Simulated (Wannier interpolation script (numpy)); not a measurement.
# Spin Hall conductance of a honeycomb GaBi sheet capped with Cl on both sides

Honeycomb GaBi sheet capped with Cl on both sides, a = 4.781 Å in the plane, relaxed without spin–orbit coupling. The run is a PBE calculation with spin–orbit coupling in the unnamed code; Wannier functions (4 × 4 × 1 k-points) carry it to the 128 × 128 × 1 points of the sum, with Fermi occupations at 100 K. The spin points along the normal z, the current along x and the field along y; exchanging x and y turns the sign.

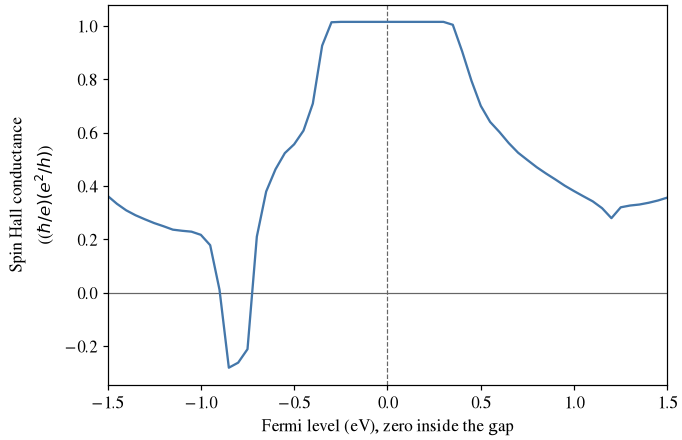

With the Fermi level in the gap the spin Hall conductance is 1.02 (ħ/e)(e²/h). The Z₂ index of the filled bands is 1, so at this level of theory the sheet is a quantum spin Hall insulator. If the spin along the normal were conserved, the plateau would lie at exactly 1 in size; spin–orbit mixing and small errors of the model move it. Functionals of this kind can err on the order of bands near so small a gap, so a hybrid functional may find an ordinary insulator. The bands are held fixed while the Fermi level moves. This is the intrinsic part alone; skew scattering and side jump are left out. Whether such a sheet can be made isn't tested here.

Cost of the run (Wannier interpolation script, sums over meshes up to 128×128×1, PBE, spin-orbit, GaBiCl2, 4 atoms, k-mesh 4×4×1, cutoff 420 eV): 22 s of wall time on 4 threads of Arm Neoverse V2, shared host. The earlier runs whose files it reads are not counted.
